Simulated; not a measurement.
**What In3As (model cell, started as BiF3 type) distorts into**

Which phase does In3As (model cell, started as BiF3 type) fall into along its unstable mode, and how much energy does it gain?

Method: DFT PBEsol, scalar-relativistic, plane waves, PAW.

The structure was built from a prototype and need not be the compound's stable phase.

### 1. The starting structure

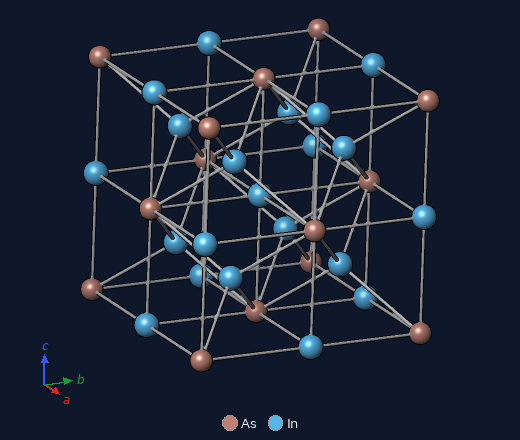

The starting structure, seen slightly off an axis (arsenic pink, indium blue). This picture shows the conventional cell, with its axes. Some periodic images of atoms are drawn too.

### 2. Response at finite wavevector

The cell comes from relaxations at this level that are not shown. Stability and thermal properties need the whole zone. Linear response on a 2×2×2 q mesh gives force constants as far as a supercell of that size would.

Contents of input.yaml:

```yaml
crystal:
  lattice:
    - [0.0, 3.6418882994, 3.6418882994]
    - [3.6418882994, 0.0, 3.6418882994]
    - [3.6418882994, 3.6418882994, 0.0]
  atoms:
    - { symbol: As, position: [0.0, 0.0, 0.0] }
    - { symbol: In, position: [0.25, 0.25, 0.25] }
    - { symbol: In, position: [0.75, 0.75, 0.75] }
    - { symbol: In, position: [0.5, 0.5, 0.5] }
kpoints:
  mp_grid: { grid: [10, 10, 10] }
hamiltonian:
  xc: pbesol
scf:
  occupations: { method: methfessel_paxton, width: 0.15 }
output:
  eigenvalues: true
phonons:
  method: dfpt
  qmesh: [2, 2, 2]
  temperatures: { t_max: 1000, t_step: 50 }
  qpath:
    path:
      - [[0.0, 0.0, 0.0], [0.5, 0.0, 0.5], [0.625, 0.25, 0.625]]
      - [[0.375, 0.375, 0.75], [0.0, 0.0, 0.0], [0.5, 0.5, 0.5], [0.5, 0.25, 0.75], [0.5, 0.0, 0.5]]
    npoints: 10
```

The run is started by

```console
> dft run input.yaml --threads 4 --pin off --max-ram 7168MiB --backend cpu --events-out ev --progress --plain --runs-dir out
```

Numbers of over 12 decimals in the logs are rounded to 6 here.

The log of the run:

```text
Warning: phonons: the dynamical matrix that this run interpolates holds no multipole term above the dipole-dipole one, and a site of this crystal is no centre of inversion, so its interpolated transverse optical and acoustic branches and sound speeds can stay off near Gamma, and the density of states and the thermodynamics with them. What a run solves at a wave vector of phonons.qpoints, Gamma apart, where the deck admits one, is free of this, and under fd what a larger phonons.supercell samples
Engine: dft, aarch64-unknown-linux-gnu
Pseudopotentials: kind: paw
Pseudopotential: As, paw, valence charge 15, recommended cutoff 420 eV (normal), As.paw
Pseudopotential: In, paw, valence charge 13, recommended cutoff 420 eV (normal), In.paw
Functional definition: PBEsol
  exchange = pbesol_x
  correlation = pbesol_c
Crystal: 4 atoms, lattice volume = 96.607 Å³
Basis set: ecut = 420 eV, 1917 PW (Γ), exchange–correlation on 72×72×72 points (8 copies of the dense FFT grid, shifted against one another)
Bands: 33, of which v1, the nominal top of the filled ones, is band 27 counted from 1 (26 counted from 0)
Symmetry: 48 space group operations
k-points: 47 of 1000
Non-local potential: As, projectors of the file, l = 0: 2, l = 1: 2, l = 2: 3, l = 3: 1
Non-local potential: In, projectors of the file, l = 0: 2, l = 1: 2, l = 2: 2, l = 3: 2
PAW form: soft (Blöchl's): semilocal exchange-correlation on the pseudo side does not see the compensation charge
PAW frozen core: As, regenerated for the run's functional, and the local potential with it (the file was generated under x = pbe(κ = 0.804, μ = 0.219515), c = pbe(β = 0.066725))
PAW frozen core: In, regenerated for the run's functional, and the local potential with it (the file was generated under x = pbe(κ = 0.804, μ = 0.219515), c = pbe(β = 0.066725))
PAW one-centre angular grid: As, 590 points (default); XC on 64 Gauss nodes
PAW one-centre angular grid: In, 590 points (default); XC on 64 Gauss nodes
Initial density: superposition of atomic densities (neutral atoms: chi_scale 0, normalization atom), corrected by the library's trained network
Initial wavefunctions: pseudopotential atomic-orbital guess
Functional: x = pbesol(κ = 0.804, μ = 0.123457), c = pbesol(β = 0.046)
SCF iter   1: F=—  HF=-21388.837746 eV  |F-HF|=—  |Δ(HF+E_count)|=         —  Δρ=3.37e-3  dr2=1.10e-2  ethr=1.77e-3  ⟨swp⟩=6.6  Hψ=6386  notcnv=0
preconditioner: auto → Kerker (q_TF=auto, 2.476 Å⁻¹)  [metal: Δε(μ)=0.005 eV  Ē_g=14.173 eV  σ=0.150 eV  W_gap=0.03  n_scr=26 (ndim 8)  ℏωp=25.1 eV  f_vac=0.000  D(μ)=2.18/eV (n_scr^D=14)]
SCF iter   2: F=—  HF=-21388.830399 eV  |F-HF|=—  |Δ(HF+E_count)|=   7.35e-3  S|Δr|=    0.00e0  Δρ=1.76e-3  dr2=2.99e-3  ethr=2.04e-5  ⟨swp⟩=2.3  Hψ=3205  notcnv=0
SCF iter   3: F=—  HF=-21388.829394 eV  |F-HF|=—  |Δ(HF+E_count)|=   1.00e-3  S|Δr|=    0.00e0  Δρ=3.84e-4  dr2=1.63e-4  ethr=5.53e-6  ⟨swp⟩=2.0  Hψ=2497  notcnv=0
SCF iter   4: F=—  HF=-21388.829336 eV  |F-HF|=—  |Δ(HF+E_count)|=   5.87e-5  S|Δr|=    0.00e0  Δρ=1.75e-4  dr2=2.75e-5  ethr=3.02e-7  ⟨swp⟩=2.0  Hψ=2769  notcnv=0
SCF iter   5: F=—  HF=-21388.829331 eV  |F-HF|=—  |Δ(HF+E_count)|=   4.82e-6  S|Δr|=    0.00e0  Δρ=7.12e-5  dr2=4.38e-6  ethr=5.10e-8  ⟨swp⟩=2.0  Hψ=2781  notcnv=0
SCF iter   6: F=—  HF=-21388.829330 eV  |F-HF|=—  |Δ(HF+E_count)|=   4.48e-7  S|Δr|=    0.00e0  Δρ=3.44e-5  dr2=7.49e-7  ethr=8.11e-9  ⟨swp⟩=2.0  Hψ=2779  notcnv=0
SCF iter   7: F=—  HF=-21388.829330 eV  |F-HF|=—  |Δ(HF+E_count)|=   2.96e-7  S|Δr|=    0.00e0  Δρ=1.24e-5  dr2=1.01e-7  ethr=1.39e-9  ⟨swp⟩=2.7  Hψ=2937  notcnv=0
SCF iter   8: F=—  HF=-21388.829330 eV  |F-HF|=—  |Δ(HF+E_count)|=   5.09e-8  S|Δr|=    0.00e0  Δρ=1.25e-6  dr2=1.74e-9  ethr=1.88e-10  ⟨swp⟩=2.0  Hψ=2717  notcnv=0
SCF iter   9: F=—  HF=-21388.829330 eV  |F-HF|=—  |Δ(HF+E_count)|=  4.91e-10  S|Δr|=    0.00e0  Δρ=2.14e-7  dr2=5.79e-11  ethr=3.21e-12  ⟨swp⟩=2.0  Hψ=2782  notcnv=0
SCF iter  10: F=-21388.829330 eV  HF=-21388.829330 eV  |F-HF|=3.64e-12  |Δ(HF+E_count)|=  1.46e-11  S|Δr|=    0.00e0  Δρ=3.49e-8  dr2=1.30e-12  ethr=1.00e-12  ⟨swp⟩=8.5  Hψ=7811  notcnv=0
SCF 1 converged in 10 iterations: F = -21388.829330 eV  dr2 = 1.30e-12
  greatest PAW one-centre occupation: 0.999 electrons in one spin orbital (limit 2), on the As atom at site 0 (counted from 0), in its partial waves of l = 2
Initial density: read from a saved state, or passed on in memory by an earlier SCF of this step, an earlier step, the calling program or the single point that the run made first
iter 1 solved again at ethr=2.62e-7 eV; its pass at ethr=3.10e-3 eV (dr2=1.42e-4 eV) is discarded
SCF iter   1: F=—  HF=-21388.829329 eV  |F-HF|=—  |Δ(HF+E_count)|=         —  Δρ=1.68e-6  dr2=1.36e-9  ethr=2.62e-7  ⟨swp⟩=2.4  Hψ=9614  notcnv=0
eigensolver tolerance schedule: the retry pair's looser diagonalisation over-reported the residual by 104439.59 of it (diagonalisation noise at an unbounded share of the residual, at the tolerance the schedule requests for it); recorded, not acted on — ethr = c·dr2/N_el stays at c = 1.0e-1
preconditioner: auto → Kerker (q_TF=auto, 2.476 Å⁻¹)  [metal: Δε(μ)=0.020 eV  Ē_g=14.217 eV  σ=0.150 eV  W_gap=0.11  n_scr=26 (ndim 8)  ℏωp=25.1 eV  f_vac=0.000  D(μ)=2.13/eV (n_scr^D=14)]
SCF iter   2: F=—  HF=-21388.829330 eV  |F-HF|=—  |Δ(HF+E_count)|=   8.24e-7  S|Δr|=    0.00e0  Δρ=1.02e-6  dr2=5.28e-10  ethr=2.51e-12  ⟨swp⟩=3.8  Hψ=4052  notcnv=0
SCF iter   3: F=—  HF=-21388.829330 eV  |F-HF|=—  |Δ(HF+E_count)|=  2.04e-10  S|Δr|=    0.00e0  Δρ=6.25e-7  dr2=1.93e-10  ethr=1.00e-12  ⟨swp⟩=2.0  Hψ=2609  notcnv=0
SCF iter   4: F=—  HF=-21388.829330 eV  |F-HF|=—  |Δ(HF+E_count)|=  7.28e-11  S|Δr|=    0.00e0  Δρ=3.12e-7  dr2=4.87e-11  ethr=1.00e-12  ⟨swp⟩=1.0  Hψ=1551  notcnv=0
SCF iter   5: F=—  HF=-21388.829330 eV  |F-HF|=—  |Δ(HF+E_count)|=  1.82e-11  S|Δr|=    0.00e0  Δρ=2.31e-7  dr2=2.57e-11  ethr=1.00e-12  ⟨swp⟩=1.0  Hψ=1551  notcnv=0
SCF iter   6: F=-21388.829330 eV  HF=-21388.829330 eV  |F-HF|=7.28e-12  |Δ(HF+E_count)|=  3.64e-12  S|Δr|=    0.00e0  Δρ=1.35e-7  dr2=8.59e-12  ethr=1.00e-12  ⟨swp⟩=1.0  Hψ=3310  notcnv=0
SCF 2 converged in 6 iterations: F = -21388.829330 eV  dr2 = 8.59e-12
phonons: the bands overlap, so this run is a metal and interpolates without the dipole-dipole term. If the crystal is really an insulator or semiconductor, its LO-TO splitting is missing
NSCF: frozen V_eff on 47 k-points
NSCF: frozen V_eff on 102 k-points
DFPT response loops at q = (0, 0, 0) (fractional): preconditioner auto → Kerker (q_TF=auto, 2.476 Å⁻¹) (partly filled bands, converged f_vac=0.000); β = 1.00, the filter's whole step (`scf.mixing.beta` (0.50) is not read by the response loops under this deck's `scf.mixing.preconditioner`; to damp them name `kerker` or `kerker_dos`, under which they read `scf.mixing.beta`, and type it under 1.00, their step now; both keys bind the ground state too); Broyden in place of MSR1
NSCF: frozen V_eff on 564 k-points
DFPT response loops at q = (0, 0, -0.5) (fractional): mixed as the last ones told, above
NSCF: frozen V_eff on 342 k-points
DFPT response loops at q = (0, -0.5, -0.5) (fractional): mixed as the last ones told, above
SCF converged after 10 iterations
Stability not checked: this state was not tested for a lower state beside it, because cold or Methfessel-Paxton smearing, or corrected tetrahedra, fill the levels in a way that the test cannot read (fill_not_monotonic; see scf.lower_state_search)
Free energy (F): -21388.829330 eV
Harris-Foulkes:  -21388.829330 eV  (|F-HF|=3.64e-12)
Internal energy: -21388.831053 eV  (E = F + TS)
E sigma→0 (E₀):  -21388.829761 eV
Entropy (-TS):   0.001723 eV (0.431 meV/atom)
Fermi energy:    10.611179 eV
--- Per-component energies (eV) ---
  E_band       = -282.814785
  E_kinetic    = 827.125165
  E_local      = -4776.300236  (includes V_loc(G=0)·N_el)
  E_nonlocal   = 433.354398
  E_hartree    = 2137.700415
  E_xc         = -721.638250
  E_vxc        = -381.337099  (∫ρ·V_xc dr)
  E_paw        = -14034.968650  (= ΣΔE_a)
  E_vpaw       = -661.057904  (= ΣTr[D̂ρ^β])
  E_aug_tail   = 0.000082  (compensation charges beyond the density's cutoff)
  E_ewald      = -5255.778112
  E_core_change = 1.674136  (= ΣΔE_core)
  E_smearing   = 0.001723  (= −TS)
  E_closure    = 0.000000  (closes the sum)
  Σ components = -21388.829330   (vs F -21388.829330, Δ=0.00e0)
--- Band table (eV; the first three rows and the last of 47) ---
  k-point 0: bands = [... 23 lower, 8.7806, 8.7806, 8.7806, 10.5478, 10.5478, 10.5478, 11.1944, 11.6109, ... 2 higher]
  k-point 1: bands = [... 23 lower, 8.6733, 8.6733, 8.9163, 10.1678, 10.6267, 10.6267, 11.4718, 11.5934, ... 2 higher]
  k-point 2: bands = [... 23 lower, 8.4734, 8.4734, 9.3137, 9.4380, 10.4633, 10.4633, 11.9696, 11.9696, ... 2 higher]
  k-point 46: bands = [... 23 lower, 4.6552, 8.4595, 9.3632, 10.0163, 10.8774, 13.2384, 13.6222, 15.6695, ... 2 higher]
--- Phonons (Γ-DFPT): 3 representative perturbations + reference (Σ response iterations 9) ---
  ASR residual: 3.615e-5 → 0.000e0 eV/Å²; symmetrization residual: 9.363e-6 eV/Å²
  ASR residual per site (eV/Å²): 3.61e-5 2.51e-6 2.51e-6 1.33e-5
  Γ frequencies (cm⁻¹): 0.00 0.00 0.00 67.01 67.01 67.01 80.80 80.80 80.80 96.81 96.81 96.81
--- Phonons (arbitrary-q DFPT): 3 irreducible q on the 2×2×2 mesh ---
  q = [0.0000, 0.0000, 0.0000] (star 1, of the zone-centre solve; hermiticity 7.88e-6, symmetrization 1.29e-11): -0.00 -0.00 -0.00 67.01 67.01 67.01 80.80 80.80 80.80 96.81 96.81 96.81
  q = [0.0000, 0.0000, -0.5000] (star 4, 3 solved perturbations on 282 of 1000 k-point pairs; hermiticity 5.85e-6, symmetrization 1.73e-6): -85.96 -23.33 -23.33 16.52 16.52 35.53 69.90 71.35 71.35 92.61 98.39 98.39
  q = [0.0000, -0.5000, -0.5000] (star 3, 6 solved perturbations in 819 linear systems a pass and spin channel, the states on 171 of 1000 k-point pairs; hermiticity 1.16e-5, symmetrization 1.38e-8): -83.75 -47.46 -47.46 7.81 7.81 53.99 57.56 57.56 73.35 80.54 115.57 115.57
  sum rule: each row above includes the acoustic sum rule's correction from the zone centre's row sums; it moved no ω² by more than (0.36 cm⁻¹)²
  mesh force constants: q→R imaginary residual 2.73e-17; ASR residual 3.615e-5 → 0.000e0 eV/Å²; symmetrization residual 1.332e-15 eV/Å²
  interpolated dispersion: 62 rows × 12 modes
  density of states and harmonic sums: on the 16×16×16 q-mesh, interpolated from the force constants of a 2×2×2 supercell (no non-analytic term)
  largest difference from the sums on the solved wave vectors: F 6.94e-2 eV, S 7.53e-5 and C_V 5.84e-6 eV/K
  zero-point energy: 0.036846 eV/cell   skipped modes (ω ≤ 0): 440, of them read as no rigid motion or as one in doubt: 437 (3.067e0 modes/cell left out, lowest -85.96 cm⁻¹)   left out of the sums: 2.56e-1 of the cell's modes: C_V's classical limit lies that fraction below 3 k_B per atom; for a crystal, a wire or a layer, F and S can be off by more, and a phonons.interpolated_qmesh denser along its periods is the remedy for the sampling
```

Run time: 6.5 min. Hardware: 4 threads of Arm Neoverse N1, shared host; peak memory 2.4 GiB.

This step gave:

| Property | Result |
| --- | --- |
| volume per atom | 24.15 Å³ |
| gap on the k-mesh | 0 eV |
| sum-rule residual before enforcement | 3.61e-5 eV/Å² |
| lowest frequency on the path | -85.96 cm⁻¹ |
| point group | m-3m |
| highest frequency on the path or at a solved wavevector | 115.6 cm⁻¹ |
| highest optical mode at the zone centre (no LO-TO term) | 96.81 cm⁻¹ |
| lowest optical zone-centre mode | 67.01 cm⁻¹ |
| lowest mode on the q mesh (acoustic modes at Γ apart) | -85.96 cm⁻¹ |

Frequencies (cm⁻¹) solved at each irreducible wavevector; negative means imaginary. Frequencies by wavevector, by row:

| q in reciprocal lattice units | star | mode 1 | mode 2 | mode 3 | mode 4 | mode 10 | mode 11 | mode 12 |
| --- | --- | --- | --- | --- | --- | --- | --- | --- |
| 0 0 0 | 1 | 0 | 0 | 0 | 67 | 96.8 | 96.8 | 96.8 |
| 0 0 -0.5 | 4 | -86 | -23.3 | -23.3 | 16.5 | 92.6 | 98.4 | 98.4 |
| 0 -0.5 -0.5 | 3 | -83.8 | -47.5 | -47.5 | 7.8 | 80.5 | 115.6 | 115.6 |

Interpolated from a 2×2×2 q mesh. Phonon branches along the path, in cm⁻¹:

| point | branch 1 | branch 2 | branch 3 | branch 4 | branch 9 | branch 10 | branch 11 | branch 12 |
| --- | --- | --- | --- | --- | --- | --- | --- | --- |
| Γ | 0 | 0 | 0 | 67 | 81 | 97 | 97 | 97 |
| X | -84 | -48 | -48 | 8 | 73 | 80 | 116 | 116 |
| U | -76 | -64 | -42 | 12 | 84 | 88 | 107 | 110 |
| jump to K | -76 | -64 | -42 | 12 | 84 | 88 | 107 | 110 |
| Γ | 0 | 0 | 0 | 67 | 81 | 97 | 97 | 97 |
| L | -86 | -23 | -23 | 16 | 71 | 93 | 98 | 98 |
| W | -70 | -70 | -49 | -13 | 87 | 99 | 99 | 109 |
| X | -84 | -48 | -48 | 8 | 73 | 80 | 116 | 116 |

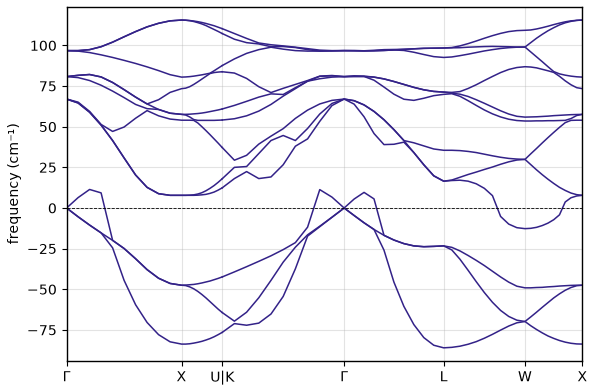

Phonon branches along the path.

Symmetry leaves 3 wavevectors to solve. The lowest mode among them, the acoustic zeros apart, lies at q = (0, 0, -0.5) and is imaginary, 86.0i cm⁻¹, so the energy falls along it.

### 3. The mode frozen in, largest atomic shift 0 Å

The mode followed lies at q = (0, -0.5, -0.5) with frequency 83.7i cm⁻¹, one of the unstable modes though not the softest. At small amplitude the distorted cell has space group no. 129 by a symmetry search on the positions. The undistorted cell that holds it gives the zero of energy on the same k mesh.

System of this step: In3As (model cell, started as BiF3 type). The structure is cubic, space group Fm-3m (No. 225). Conventional cell: a = 7.284 Å, b = 7.284 Å, c = 7.284 Å, α = 90.00°, β = 90.00°, γ = 90.00°. Nearest to As lie 8 In at 3.15 Å. Nearest to In lie 4 As at 3.15 Å and 4 In at 3.15 Å. In has 8 In at 3.15 Å nearest. Farther neighbours are not listed.

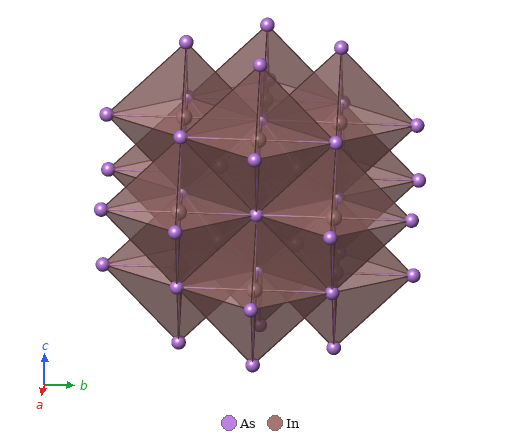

The cell of this step (arsenic purple, indium brown). Some periodic images of atoms are drawn too.

Contents of input.yaml:

```yaml
crystal:
  lattice:
    - [0.0, -3.6418882994, -3.6418882994]
    - [0.0, 3.6418882994, -3.6418882994]
    - [7.2837765988, 0.0, 0.0]
  atoms:
    - { symbol: As, position: [0.5, 0.5, 0.5] }
    - { symbol: As, position: [0.0, 0.0, 0.0] }
    - { symbol: In, position: [0.0, 0.5, 0.75] }
    - { symbol: In, position: [0.5, 0.0, 0.25] }
    - { symbol: In, position: [1.0, 0.5, 0.25] }
    - { symbol: In, position: [0.5, 0.0, 0.75] }
    - { symbol: In, position: [0.5, 0.5, 0.0] }
    - { symbol: In, position: [0.0, 0.0, 0.5] }
kpoints:
  mp_grid: { grid: [6, 6, 4] }
hamiltonian:
  xc: pbesol
scf:
  occupations: { method: methfessel_paxton, width: 0.15 }
output:
  forces: true
  stress: true
  eigenvalues: true
```

The log of the run:

```text
[...]
Crystal: 8 atoms, lattice volume = 193.215 Å³
Basis set: ecut = 420 eV, 3785 PW (Γ), exchange–correlation on 72×72×100 points (8 copies of the dense FFT grid, shifted against one another)
Bands: 65, of which v1, the nominal top of the filled ones, is band 54 counted from 1 (53 counted from 0)
Symmetry: 32 space group operations
[...]
k-points: 30 of 144
[...]
k-point 0: bands = [... 50 lower, 8.7665, 8.7749, 10.5347, 10.5426, 10.5426, 11.2037, 11.6188, 11.6188, ... 7 higher]
  k-point 1: bands = [... 50 lower, 8.1737, 8.8926, 9.7654, 10.8495, 10.8495, 11.5657, 11.6323, 12.3561, ... 7 higher]
  k-point 2: bands = [... 50 lower, 7.3106, 7.3106, 10.4168, 10.4168, 11.4840, 11.4840, 11.4840, 11.4840, ... 7 higher]
  k-point 29: bands = [... 50 lower, 9.2436, 9.2436, 10.1164, 10.1164, 10.1164, 10.1164, 13.3973, 13.3973, ... 7 higher]
[key lines of the parts left out:]
SCF converged after 8 iterations
Free energy (F): -42777.586493 eV
Fermi energy:    10.668739 eV
P = ⅓ Tr σ = -0.3862 GPa (-3.862 kbar)
```

Elapsed: 11 s, on 4 threads; peak memory 0.74 GiB.

This step gave:

```
pressure                         : -0.3862 GPa
energy from the undistorted cell : 0 meV/atom
```

The run ends at a pressure of -0.39 GPa.

### 4. The mode frozen in, largest atomic shift 0.6 Å

The atoms are moved along the unstable eigenvector, the largest shift by 0.6 Å, with the cell fixed.

input.yaml, the sections that differ from step 3:

```yaml
crystal:
  lattice:
    - [0.0, -3.6418882994, -3.6418882994]
    - [0.0, 3.6418882994, -3.6418882994]
    - [7.2837765988, 0.0, 0.0]
  atoms:
    - { symbol: As, position: [0.5, 0.5, 0.5823748493] }
    - { symbol: As, position: [0.0, 0.0, -0.0823748493] }
    - { symbol: In, position: [0.0, 0.5, 0.75] }
    - { symbol: In, position: [0.5, 0.0, 0.25] }
    - { symbol: In, position: [1.0, 0.5, 0.25] }
    - { symbol: In, position: [0.5, 0.0, 0.75] }
    - { symbol: In, position: [0.5, 0.5, 0.0088580806] }
    - { symbol: In, position: [0.0, 0.0, 0.4911419194] }
# kpoints, hamiltonian, scf, output: as in step 3
```

The log of the run:

```text
[...]
Crystal: 8 atoms, lattice volume = 193.215 Å³
Basis set: ecut = 420 eV, 3785 PW (Γ), exchange–correlation on 72×72×100 points (8 copies of the dense FFT grid, shifted against one another)
Bands: 65, of which v1, the nominal top of the filled ones, is band 54 counted from 1 (53 counted from 0)
Symmetry: 16 space group operations
[...]
k-points: 30 of 144
[...]
k-point 0: bands = [... 50 lower, 8.8340, 9.2633, 10.1016, 10.1016, 10.6032, 11.1123, 11.3613, 11.3613, ... 7 higher]
  k-point 1: bands = [... 50 lower, 8.4144, 9.2417, 9.7753, 10.0845, 10.0845, 11.2474, 11.5771, 12.1134, ... 7 higher]
  k-point 2: bands = [... 50 lower, 8.0303, 8.0303, 10.1259, 10.1259, 10.3073, 10.7698, 12.5941, 12.5941, ... 7 higher]
  k-point 29: bands = [... 50 lower, 9.2413, 9.2413, 10.0063, 10.0063, 11.0429, 11.0429, 13.3915, 13.3915, ... 7 higher]
[key lines of the parts left out:]
SCF converged after 8 iterations
Free energy (F): -42777.976755 eV
Fermi energy:    10.619901 eV
P = ⅓ Tr σ = 0.9860 GPa (9.860 kbar)
```

It took 12 s on 4 threads; peak memory 0.74 GiB.

Numbers from this step:

```yaml
pressure: 0.9860 GPa
energy_from_the_undistorted_cell: -48.75 meV/atom
```

The energy, extrapolated to zero smearing, is -48.75 meV/atom against the undistorted cell.

The run ends at a pressure of 0.99 GPa, with forces up to 0.23 eV/Å.

### 5. Energy along the mode, all amplitudes (two of the runs are shown above)

An imaginary frequency means negative curvature, so the energy should fall and then rise again as anharmonic terms take over.

Numbers from this step:

```
depth at the lowest point sampled  : 48.75 meV/atom
largest atomic shift at that point : 0.6 Å
```

Energy from the parent against largest atomic shift:

| largest atomic shift (Å) | energy from the parent (meV/atom) |
| --- | --- |
| 0.000 | 0 |
| 0.040 | -0.319 |
| 0.080 | -1.39 |
| 0.140 | -4.80 |
| 0.220 | -13.0 |
| 0.320 | -27.6 |
| 0.450 | -45.1 |
| 0.600 | -48.8 |

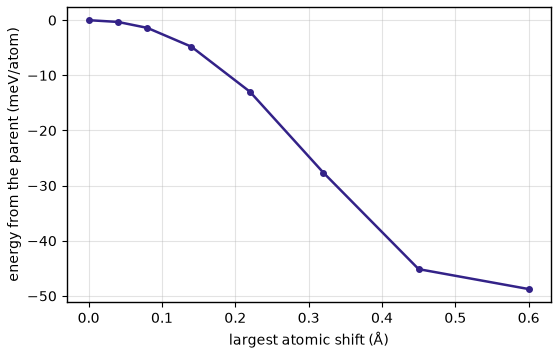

Energy from the parent against largest atomic shift.

Displacement at unit largest shift by atom:

| atom | x (Å) | y (Å) | z (Å) | size |
| --- | --- | --- | --- | --- |
| As1 | 1.00 | 0.00 | 0.00 | 1.00 |
| As2 | -1.00 | 0.00 | 0.00 | 1.00 |
| In3 | 0.00 | 0.00 | 0.00 | 0.00 |
| In4 | 0.00 | 0.00 | 0.00 | 0.00 |
| In5 | 0.00 | 0.00 | 0.00 | 0.00 |
| In6 | 0.00 | 0.00 | 0.00 | 0.00 |
| In7 | 0.11 | 0.00 | 0.00 | 0.11 |
| In8 | -0.11 | 0.00 | 0.00 | 0.11 |

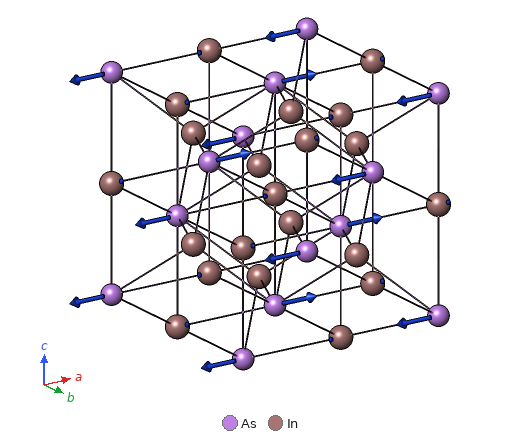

Displacement at unit largest shift as arrows, the longest 1 Å. Some periodic images of atoms are drawn too.

The lowest of the steps tried is the last one, at 0.6 Å, 48.8 meV/atom below the parent; the bottom of the well need not coincide with a step.

[end of part 1 of 3]

[Logs are printed without paths, hosts, clocks, repeated set-up lines and the standing remarks that a program may print on its own settings, such as how far it seeks lower states.]

[Hosts, paths, dates, database ids (printed as entryN), source tags and the programs' standing remarks are cut or masked in the printed files.]
